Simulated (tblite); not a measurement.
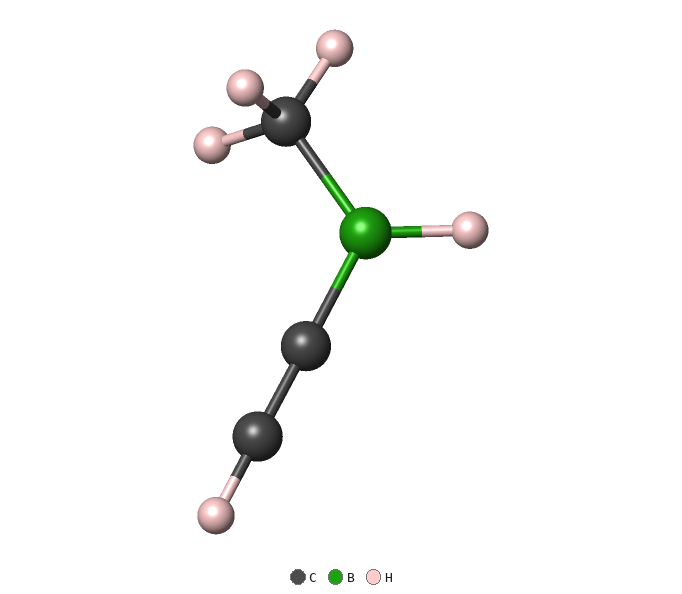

Simulated data, not a measurement (program: tblite).

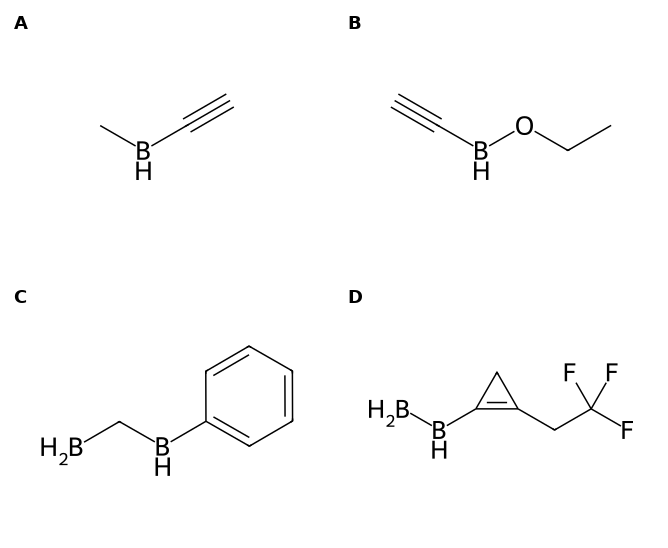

The first picture shows one of the molecules drawn in the second. Which?

Answer. A, `C#CBC`.

Time and hardware: 4 timed runs behind this (inputs of 9 to 19 atoms) took 0.08 to 0.53 s of wall time each, on one thread of Arm Neoverse V2. The hosts were shared with other jobs, which can slow a run.
